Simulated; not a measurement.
**CeO2/CaF2: short-period superlattices**

Aim: gap, minibands and decay constants of CeO2/CaF2 superlattices of several periods. The crystals are CeO2 fluorite(111) and CaF2 fluorite(111), on a common net of side 3.878 Å (+0.4 % and -0.5 % against typed lattice constants near PBE's). Layer spacings come from each crystal relaxed along the normal on that net, and the joins take bond lengths estimated from both crystals. The stacks are then relaxed. The first steps treat the bulk crystals alone.

Method: PBE DFT, plane waves, PAW files, in the first sound run; inputs show where later runs differ.

### 1. Starting point

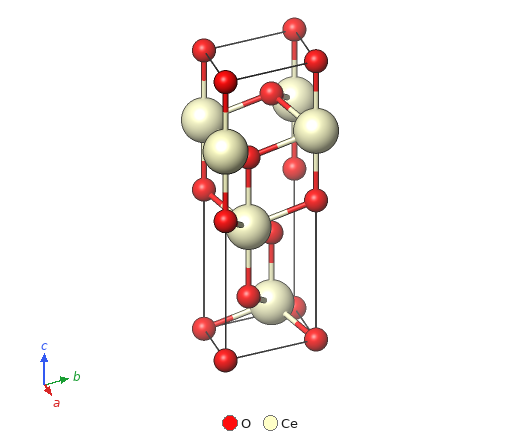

Start, viewed slightly off an axis; oxygen red, cerium light yellow. Bonds to atoms that aren't drawn are left out. Some periodic images of atoms are drawn too.

### 2. Relaxing along the normal, strain 0.0045, crystal CeO2 fluorite(111)

The crystal is held to the common net and relaxed along the normal.

Input file input.yaml:

```yaml
crystal:
  lattice:
    - [3.878, 0.0, 0.0]
    - [-1.939, 3.3584465159, 0.0]
    - [0.0, 0.0, 9.4275107401]
  atoms:
    - { symbol: O, position: [0.0, 0.0, 0.0] }
    - { symbol: Ce, position: [0.3333333333, 0.6666666667, 0.0833333333] }
    - { symbol: O, position: [0.6666666667, 0.3333333333, 0.1666666667] }
    - { symbol: O, position: [0.3333333333, 0.6666666667, 0.3333333333] }
    - { symbol: Ce, position: [0.6666666667, 0.3333333333, 0.4166666667] }
    - { symbol: O, position: [0.0, 0.0, 0.5] }
    - { symbol: O, position: [0.6666666667, 0.3333333333, 0.6666666667] }
    - { symbol: Ce, position: [0.0, 0.0, 0.75] }
    - { symbol: O, position: [0.3333333333, 0.6666666667, 0.8333333333] }
kpoints:
  mp_grid: { grid: [8, 8, 4] }
scf:
  occupations: { method: fixed }
  max_iter: 120
hamiltonian:
  xc: pbe
output: {}
relax:
  f_tol: 0.01
  max_steps: 40
  cell: { fix: [a, b, angles] }
```

Run with:

```
$ dft run input.yaml --threads 4 --pin off --max-ram 10240MiB --backend cpu --events-out ev --progress --plain --runs-dir out
```

Numbers of over 12 decimals in the logs are rounded to 6 here.

What it wrote:

```text
Engine: dft, x86_64-unknown-linux-gnu
Pseudopotentials: kind: paw
Pseudopotential: O, paw, valence charge 6, recommended cutoff 420 eV (normal), O.paw
Pseudopotential: Ce, paw, valence charge 12, recommended cutoff 420 eV (normal), Ce.paw
Functional definition: PBE
  parameter kappa = 0.804
  parameter beta = 0.066725
  exchange = pbe_x(kappa = kappa, mu = beta*pi^2/3)
  correlation = pbe_c(beta = beta)
Crystal: 9 atoms, lattice volume = 122.784 Å³
Basis set: ecut = 420 eV, 2419 PW (Γ), exchange–correlation on 54×54×128 points (8 copies of the dense FFT grid, shifted against one another)
Bands: 45, of which v1, the nominal top of the filled ones, is band 36 counted from 1 (35 counted from 0)
Symmetry: 36 space group operations
Space group: R-3m (ITA 166), of the structure as read, at distance tolerance 5.0e-5 Å
k-points: 35 of 256
Non-local potential: O, projectors of the file, l = 0: 2, l = 1: 2, l = 2: 1
Non-local potential: Ce, projectors of the file, l = 0: 3, l = 1: 2, l = 2: 2, l = 3: 3
PAW form: soft (Blöchl's): semilocal exchange-correlation on the pseudo side does not see the compensation charge
PAW one-centre angular grid: O, 110 points (default); XC on 64 Gauss nodes
PAW one-centre angular grid: Ce, 590 points (default); XC on 64 Gauss nodes
Initial density: superposition of atomic densities (neutral atoms: chi_scale 0, normalization atom), corrected by the library's trained network
Initial wavefunctions: pseudopotential atomic-orbital guess
Functional: x = pbe(κ = 0.804, μ = 0.219515), c = pbe(β = 0.066725)
SCF iter   1: F=—  HF=-23147.466657 eV  |F-HF|=—  |Δ(HF+E_count)|=         —  Δρ=4.45e-3  dr2=1.60e-2  ethr=1.77e-3  ⟨swp⟩=3.3  Hψ=6017  notcnv=0  defer=95
preconditioner: auto → Resta (q_TF=auto, 2.496 Å⁻¹)  ε∞=8.5  [insulator: Δε(μ)=1.924 eV  Ē_g=9.930 eV  n_scr=36 (ndim 8)  ℏωp=27.2 eV  f_vac=0.035  ε∞_Penn≈8.5]
SCF iter   2: F=—  HF=-23147.473797 eV  |F-HF|=—  |Δ(HF+E_count)|=   7.14e-3  Δρ=4.98e-3  dr2=3.09e-2  ethr=2.22e-5  ⟨swp⟩=3.3  Hψ=3445  notcnv=0  defer=221
SCF iter   3: F=—  HF=-23147.474275 eV  |F-HF|=—  |Δ(HF+E_count)|=   4.78e-4  Δρ=2.97e-3  dr2=1.05e-2  ethr=2.22e-5  ⟨swp⟩=3.5  Hψ=2829  notcnv=0  defer=231
SCF iter   4: F=—  HF=-23147.475449 eV  |F-HF|=—  |Δ(HF+E_count)|=   1.17e-3  Δρ=1.36e-3  dr2=2.30e-3  ethr=1.46e-5  ⟨swp⟩=2.0  Hψ=1977  notcnv=0  defer=232
SCF iter   5: F=—  HF=-23147.476169 eV  |F-HF|=—  |Δ(HF+E_count)|=   7.21e-4  Δρ=3.08e-4  dr2=1.20e-4  ethr=3.19e-6  ⟨swp⟩=2.0  Hψ=2256  notcnv=0  defer=234
SCF iter   6: F=—  HF=-23147.476270 eV  |F-HF|=—  |Δ(HF+E_count)|=   1.01e-4  Δρ=7.35e-5  dr2=7.24e-6  ethr=1.66e-7  ⟨swp⟩=2.0  Hψ=2778  notcnv=0  defer=235
SCF iter   7: F=—  HF=-23147.476328 eV  |F-HF|=—  |Δ(HF+E_count)|=   5.81e-5  Δρ=2.07e-5  dr2=3.32e-7  ethr=1.01e-8  ⟨swp⟩=2.1  Hψ=2711  notcnv=0  defer=94
SCF iter   8: F=-23147.476329 eV  HF=-23147.476329 eV  |F-HF|=2.23e-8  |Δ(HF+E_count)|=   6.00e-7  Δρ=2.74e-6  dr2=8.40e-9  ethr=1.39e-10  ⟨swp⟩=5.7  Hψ=6530  notcnv=0
SCF 1 converged in 8 iterations: F = -23147.476329 eV  dr2 = 8.40e-9
  greatest PAW one-centre occupation: 0.988 electrons in one spin orbital (limit 2), on the Ce atom at site 7 (counted from 0), in its partial waves of l = 0
relax step   1: F+E_penalty+E_count = -23147.47632910 eV  Δ(F+E_penalty+E_count) = +0.000e0 eV  max|allowed force component| = 7.708e-3 eV/Å  Δτ_max = 0.0000 Å  P = -0.579 GPa  Ω = 122.784 Å³  fix = [a, b, alpha, beta, gamma]  reactions: a -0.823, b -0.823 GPa  (8 SCF iters, dr2 threshold 1.00e-7 eV, accepted)
Crystal: 9 atoms, lattice volume = 122.671 Å³
Initial density: handed on by an earlier stage of this run
Initial wavefunctions: those handed on with the density
iter 1 solved again at ethr=1.39e-7 eV; its pass at ethr=3.10e-3 eV (dr2=1.00e-4 eV) is discarded
SCF iter   1: F=—  HF=-23147.476668 eV  |F-HF|=—  |Δ(HF+E_count)|=         —  Δρ=3.04e-4  dr2=8.55e-5  ethr=1.39e-7  ⟨swp⟩=3.2  Hψ=5876  notcnv=0  defer=84
automatic band count: iteration 1 solves 41 bands in place of 45: the levels show a gap, and the empty bands left out lie too high to hold charge; the band table lists the bands solved (type scf.n_extra_bands for more)
preconditioner: auto → Resta (q_TF=auto, 2.496 Å⁻¹)  ε∞=8.6  [insulator: Δε(μ)=1.891 eV  Ē_g=9.864 eV  n_scr=36 (ndim 8)  ℏωp=27.2 eV  f_vac=0.043  ε∞_Penn≈8.6]
SCF iter   2: F=—  HF=-23147.476718 eV  |F-HF|=—  |Δ(HF+E_count)|=   5.02e-5  Δρ=3.30e-4  dr2=1.50e-4  ethr=1.19e-7  ⟨swp⟩=3.6  Hψ=3134  notcnv=0  defer=95
SCF iter   3: F=—  HF=-23147.476699 eV  |F-HF|=—  |Δ(HF+E_count)|=   1.85e-5  Δρ=7.67e-5  dr2=3.60e-6  ethr=1.19e-7  ⟨swp⟩=3.0  Hψ=2253  notcnv=0  defer=91
SCF iter   4: F=—  HF=-23147.476703 eV  |F-HF|=—  |Δ(HF+E_count)|=   4.24e-6  Δρ=1.29e-5  dr2=2.69e-7  ethr=5.00e-9  ⟨swp⟩=2.6  Hψ=2758  notcnv=0  defer=5
SCF iter   5: F=—  HF=-23147.476704 eV  |F-HF|=—  |Δ(HF+E_count)|=   2.44e-7  Δρ=8.56e-6  dr2=9.90e-8  ethr=3.74e-10  ⟨swp⟩=2.8  Hψ=2952  notcnv=0  defer=5
SCF iter   6: F=-23147.476704 eV  HF=-23147.476704 eV  |F-HF|=3.70e-9  |Δ(HF+E_count)|=   1.51e-8  Δρ=1.67e-6  dr2=3.02e-9  ethr=2.97e-11  ⟨swp⟩=4.7  Hψ=6997  notcnv=0
SCF 2 converged in 6 iterations: F = -23147.476704 eV  dr2 = 3.02e-9
relax step   2: F+E_penalty+E_count = -23147.47670371 eV  Δ(F+E_penalty+E_count) = -3.746e-4 eV  max|allowed force component| = 1.073e-2 eV/Å  Δτ_max = 0.0019 Å  P = -0.417 GPa  Ω = 122.671 Å³  energy of the carried Pulay correction = +4.024e-4 eV  fix = [a, b, alpha, beta, gamma]  (6 SCF iters, dr2 threshold 2.13e-8 eV, rejected (line search))
Crystal: 9 atoms, lattice volume = 122.736 Å³
iter 1 solved again at ethr=4.73e-8 eV; its pass at ethr=3.10e-3 eV (dr2=3.40e-5 eV) is discarded
SCF iter   1: F=—  HF=-23147.476496 eV  |F-HF|=—  |Δ(HF+E_count)|=         —  Δρ=1.75e-4  dr2=2.82e-5  ethr=4.73e-8  ⟨swp⟩=3.0  Hψ=5740  notcnv=0  defer=20
automatic band count: iteration 1 solves 41 bands in place of 45: the levels show a gap, and the empty bands left out lie too high to hold charge; the band table lists the bands solved (type scf.n_extra_bands for more)
preconditioner: auto → Resta (q_TF=auto, 2.496 Å⁻¹)  ε∞=8.6  [insulator: Δε(μ)=1.886 eV  Ē_g=9.857 eV  n_scr=36 (ndim 8)  ℏωp=27.2 eV  f_vac=0.044  ε∞_Penn≈8.6]
SCF iter   2: F=—  HF=-23147.476539 eV  |F-HF|=—  |Δ(HF+E_count)|=   4.32e-5  Δρ=1.89e-4  dr2=4.94e-5  ethr=3.92e-8  ⟨swp⟩=3.7  Hψ=3115  notcnv=0  defer=8
SCF iter   3: F=—  HF=-23147.476529 eV  |F-HF|=—  |Δ(HF+E_count)|=   1.00e-5  Δρ=4.43e-5  dr2=1.17e-6  ethr=3.92e-8  ⟨swp⟩=3.0  Hψ=2165  notcnv=0  defer=1
SCF iter   4: F=—  HF=-23147.476533 eV  |F-HF|=—  |Δ(HF+E_count)|=   4.36e-6  Δρ=7.32e-6  dr2=8.22e-8  ethr=1.63e-9  ⟨swp⟩=2.5  Hψ=2720  notcnv=0
SCF iter   5: F=—  HF=-23147.476533 eV  |F-HF|=—  |Δ(HF+E_count)|=   6.34e-8  Δρ=4.84e-6  dr2=3.13e-8  ethr=1.14e-10  ⟨swp⟩=2.9  Hψ=2971  notcnv=0
SCF iter   6: F=—  HF=-23147.476533 eV  |F-HF|=—  |Δ(HF+E_count)|=   3.33e-9  Δρ=8.24e-7  dr2=7.68e-10  ethr=4.35e-11  ⟨swp⟩=2.2  Hψ=2080  notcnv=0
SCF iter   7: F=—  HF=-23147.476533 eV  |F-HF|=—  |Δ(HF+E_count)|=   1.60e-9  Δρ=4.94e-7  dr2=3.41e-10  ethr=1.07e-12  ⟨swp⟩=2.8  Hψ=2746  notcnv=0
SCF iter   8: F=-23147.476533 eV  HF=-23147.476533 eV  |F-HF|=7.28e-12  |Δ(HF+E_count)|=  1.46e-10  Δρ=1.20e-7  dr2=1.86e-11  ethr=1.00e-12  ⟨swp⟩=5.1  Hψ=7518  notcnv=0
SCF 3 converged in 8 iterations: F = -23147.476533 eV  dr2 = 1.86e-11
relax step   3: F+E_penalty+E_count = -23147.47653337 eV  Δ(F+E_penalty+E_count) = -2.043e-4 eV  max|allowed force component| = 8.706e-5 eV/Å  Δτ_max = 0.0008 Å  P = -0.510 GPa  Ω = 122.736 Å³  energy of the carried Pulay correction = +1.714e-4 eV  fix = [a, b, alpha, beta, gamma]  reactions: a -0.765, b -0.765 GPa  (8 SCF iters, accepted)
Initial wavefunctions: pseudopotential atomic-orbital guess (no wavefunctions were taken with the density)
iter 1 solved again at ethr=9.30e-8 eV; its pass at ethr=3.10e-3 eV (dr2=6.70e-5 eV) is discarded
SCF iter   1: F=—  HF=-23147.476358 eV  |F-HF|=—  |Δ(HF+E_count)|=         —  Δρ=3.14e-6  dr2=1.65e-9  ethr=9.30e-8  ⟨swp⟩=3.9  Hψ=10661  notcnv=0  defer=211
eigensolver tolerance schedule: the retry pair's looser diagonalisation over-reported the residual by 40677.64 of it (diagonalisation noise at an unbounded share of the residual, at the tolerance the schedule requests for it); recorded, not acted on — ethr = c·dr2/N_el stays at c = 1.0e-1
preconditioner: auto → Resta (q_TF=auto, 2.496 Å⁻¹)  ε∞=8.5  [insulator: Δε(μ)=1.887 eV  Ē_g=9.911 eV  n_scr=36 (ndim 8)  ℏωp=27.2 eV  f_vac=0.044  ε∞_Penn≈8.5]
SCF iter   2: F=—  HF=-23147.476400 eV  |F-HF|=—  |Δ(HF+E_count)|=   4.12e-5  Δρ=1.82e-6  dr2=9.22e-10  ethr=2.29e-12  ⟨swp⟩=4.3  Hψ=5359  notcnv=0  defer=54
SCF iter   3: F=—  HF=-23147.476400 eV  |F-HF|=—  |Δ(HF+E_count)|=   1.18e-9  Δρ=8.79e-7  dr2=3.79e-10  ethr=1.28e-12  ⟨swp⟩=2.9  Hψ=2930  notcnv=0  defer=54
SCF iter   4: F=—  HF=-23147.476400 eV  |F-HF|=—  |Δ(HF+E_count)|=  3.86e-10  Δρ=7.37e-7  dr2=5.87e-10  ethr=1.00e-12  ⟨swp⟩=2.0  Hψ=2368  notcnv=0  defer=54
SCF iter   5: F=-23147.476400 eV  HF=-23147.476400 eV  |F-HF|=5.82e-11  |Δ(HF+E_count)|=  8.37e-11  Δρ=2.75e-7  dr2=6.44e-11  ethr=1.00e-12  ⟨swp⟩=3.7  Hψ=5929  notcnv=0
SCF 4 converged in 5 iterations: F = -23147.476400 eV  dr2 = 6.44e-11
relax step   4: F+E_penalty+E_count = -23147.47639968 eV  Δ(F+E_penalty+E_count) = +1.337e-4 eV  max|allowed force component| = 7.686e-5 eV/Å  Δτ_max = 0.0000 Å  P = -0.513 GPa  Ω = 122.736 Å³  fix = [a, b, alpha, beta, gamma]  reactions: a -0.766, b -0.766 GPa  stress off target by 6.00e-3 GPa on what of the cell is left free  SCF on the basis re-selected at this cell (its energy is not comparable with the rows above)  (5 SCF iters)
basis re-selected at this cell: Δ(F+E_penalty+E_count) = +1.337e-4 eV, ΔP = -0.003 GPa vs the last step (what re-selecting the basis moved, of the pressure what is left beyond the Pulay correction that the steps carried, after the strain that the cell walked since its last selection, with what the two solves' SCF thresholds leave and, on support functions, any second-order correction that the steps lacked; it is no m [...]
SCF converged after 5 iterations
Free energy (F): -23147.476400 eV
Harris-Foulkes:  -23147.476400 eV  (|F-HF|=5.82e-11)
Internal energy: -23147.476400 eV  (E = F + TS)
E sigma→0 (E₀):  -23147.476400 eV
Fermi energy:    10.680774 eV
--- Per-component energies (eV) ---
  E_band       = 58.178471
  E_kinetic    = 2211.838599
  E_local      = -2830.460560  (includes V_loc(G=0)·N_el)
  E_nonlocal   = 96.286929
  E_hartree    = 1002.777136
  E_xc         = -1137.498740
  E_vxc        = -1339.977964  (∫ρ·V_xc dr)
  E_paw        = -17357.949485  (= ΣΔE_a)
  E_vpaw       = -85.076932  (= ΣTr[D̂ρ^β])
  E_aug_tail   = 0.014466  (compensation charges beyond the density's cutoff)
  E_ewald      = -5132.484746
  E_smearing   = -0.000000  (= −TS)
  E_closure    = 0.000000  (closes the sum)
  Σ components = -23147.476400   (vs F -23147.476400, Δ=0.00e0)
--- Forces (eV/Å), atoms counted from 1 ---
  atom   1  O      0.00000000    -0.00000000    -0.00007686
  atom   2  Ce     0.00000000     0.00000000     0.00000000
  atom   3  O     -0.00000000     0.00000000     0.00007686
  atom   4  O     -0.00000000    -0.00000000    -0.00007686
  atom   5  Ce    -0.00000000     0.00000000    -0.00000000
  atom   6  O      0.00000000     0.00000000     0.00007686
  atom   7  O      0.00000000    -0.00000000    -0.00007686
  atom   8  Ce     0.00000000    -0.00000000     0.00000000
  atom   9  O      0.00000000     0.00000000     0.00007686
  max |Σ_I F_I| component: 4.93e-17 eV/Å
--- Stress (GPa, compression-positive) ---
       -0.766105       0.000000      -0.000000
       -0.000000      -0.766105      -0.000000
       -0.000000      -0.000000      -0.006004
  P = ⅓ Tr σ = -0.5127 GPa (-5.127 kbar)
--- Relaxed structure (3 steps of the walk, 2 accepted, 1 SCFs on fresh bases) ---
  F+E_penalty+E_count = -23147.47639968 eV   max|allowed force component| = 7.686e-5 eV/Å   (the final SCF, on the basis selected at the relaxed cell)
  cell:  # Å, volume = 122.7361 Å³
    - [3.878000, 0, 0]
    - [-1.939000, 3.358447, 0]
    - [0, 0, 9.423804]
  atoms:
    - { symbol: O, position: [0, 0, 8.696947336461702e-5] }
    - { symbol: Ce, position: [0.333333, 0.666667, 0.083333] }
    - { symbol: O, position: [0.666667, 0.333333, 0.166580] }
    - { symbol: O, position: [0.333333, 0.666667, 0.333420] }
    - { symbol: Ce, position: [0.666667, 0.333333, 0.416667] }
    - { symbol: O, position: [0, 0, 0.499913] }
    - { symbol: O, position: [0.666667, 0.333333, 0.666754] }
    - { symbol: Ce, position: [0, 0, 0.750000] }
    - { symbol: O, position: [0.333333, 0.666667, 0.833246] }
```

Wall time 7.4 s (4 threads of Intel Xeon Platinum 8488C (Sapphire Rapids), shared host); peak memory 0.64 GiB; 28 s of CPU time.

Little changed from the start: no atom moved by 0.005 Å and no cell edge by 0.1 %.

This step gave:

| Property | Result |
| --- | --- |
| free energy | -23147.4764 eV |
| Fermi energy | 10.68 eV |
| pressure | -0.5127 GPa |

### 3. The bulk crystal and its band edges, strain 0.0045, crystal CeO2 fluorite(111)

The band edges of this cell are searched, off the mesh as well.

Input file input.yaml:

```yaml
crystal:
  lattice:
    - [3.878, 0.0, 0.0]
    - [-1.939, 3.3584465159, 0.0]
    - [0.0, 0.0, 9.4238035576]
  atoms:
    - { symbol: O, position: [0.0, 0.0, 8.69695e-05] }
    - { symbol: Ce, position: [0.3333333333, 0.6666666667, 0.0833333333] }
    - { symbol: O, position: [0.6666666667, 0.3333333333, 0.1665796972] }
    - { symbol: O, position: [0.3333333333, 0.6666666667, 0.3334203028] }
    - { symbol: Ce, position: [0.6666666667, 0.3333333333, 0.4166666667] }
    - { symbol: O, position: [0.0, 0.0, 0.4999130305] }
    - { symbol: O, position: [0.6666666667, 0.3333333333, 0.6667536361] }
    - { symbol: Ce, position: [0.0, 0.0, 0.75] }
    - { symbol: O, position: [0.3333333333, 0.6666666667, 0.8332463639] }
kpoints:
  mp_grid: { grid: [8, 8, 4] }
  band_path: { path: [VBM, CBM], npoints: 24 }
scf:
  occupations: { method: fixed }
  max_iter: 120
hamiltonian:
  xc: pbe
output:
  eigenvalues: true
checkpoint:
  write: CeO2.run
  compress: false
  write_wavefunctions: false
```

What it wrote:

```text
[...]
Crystal: 9 atoms, lattice volume = 122.736 Å³
Basis set: ecut = 420 eV, 2419 PW (Γ)
Bands: 45, of which v1, the nominal top of the filled ones, is band 36 counted from 1 (35 counted from 0)
Symmetry: 36 space group operations
[...]
k-points: 35 of 256
[...]
SCF iter   1: F=—  HF=-23147.466868 eV  |F-HF|=—  |Δ(HF+E_count)|=         —  Δρ=4.45e-3  dr2=1.60e-2  ethr=1.77e-3  ⟨swp⟩=3.3  Hψ=6017  notcnv=0  defer=102
[...]
SCF iter   8: F=-23147.476531 eV  HF=-23147.476531 eV  |F-HF|=2.19e-8  |Δ(HF+E_count)|=   6.02e-7  Δρ=2.69e-6  dr2=7.91e-9  ethr=1.39e-10  ⟨swp⟩=9.3  Hψ=6375  notcnv=0
SCF 1 converged in 8 iterations: F = -23147.476531 eV  dr2 = 7.91e-9
[...]
NSCF: frozen V_eff on 34 k-points
[...]
SCF converged after 8 iterations
Free energy (F): -23147.476531 eV
[...]
Internal energy: -23147.476531 eV  (E = F + TS)
E sigma→0 (E₀):  -23147.476531 eV
Fermi energy:    10.680777 eV
[...]
--- Band table (eV; the first three rows and the last of 35) ---
  k-point 0: bands = [... 32 lower, 9.9103, 10.1144, 10.1173, 10.1173, 12.7779, 12.7779, 12.7779, 12.7779, ... 5 higher]
  k-point 1: bands = [... 32 lower, 9.9506, 10.0459, 10.0898, 10.0898, 12.6458, 12.7515, 12.7515, 12.8167, ... 5 higher]
  k-point 2: bands = [... 32 lower, 10.0228, 10.0228, 10.0228, 10.0228, 12.5736, 12.7427, 12.7427, 12.8516, ... 5 higher]
  k-point 34: bands = [... 32 lower, 9.8774, 10.3832, 10.3832, 10.4697, 12.6106, 12.6388, 12.6388, 12.7353, ... 5 higher]
```

It took 8 s on 4 threads; peak memory 0.57 GiB.

This step gave:

```
free energy         : -23147.4765 eV
gap on the k-mesh   : 1.888 eV
gap on path         : 1.880 eV, by band count; negative where bands overlap
edge places on path : 0, 0.5266 1/A along the path
```

The electronic bands at the labelled points (eV, zero at the Fermi level (highest filled level under fixed occupations); v1 is the highest filled band, c1 the lowest empty one):

```csv
point,v4,v3,v2,v1,c1,c2,c3,c4
VBM,-0.57,-0.36,-0.29,0.01,1.98,2.00,2.10,2.10
CBM,-0.66,-0.66,-0.39,-0.39,1.89,1.99,1.99,2.01
```

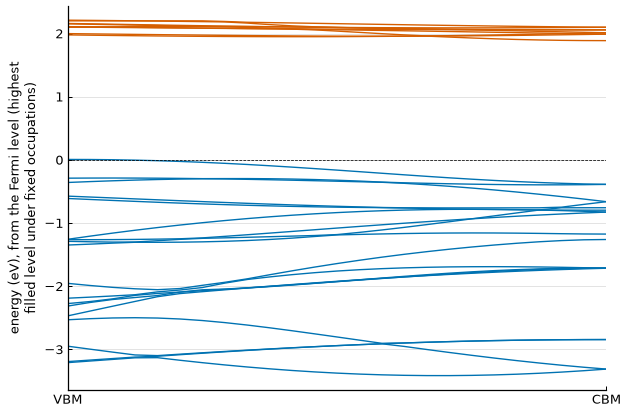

Electronic bands along the path; lines of filled and empty bands in two colours.

The searched edges give 1.88 eV, against 1.89 eV on the mesh.

[end of part 1 of 6]

[Logs are printed without paths, hosts, clocks, repeated set-up lines and the standing remarks that a program may print on its own settings, such as how far it seeks lower states.]

[Hosts, paths, dates, database ids (printed as entryN), source tags and the programs' standing remarks are cut or masked in the printed files.]
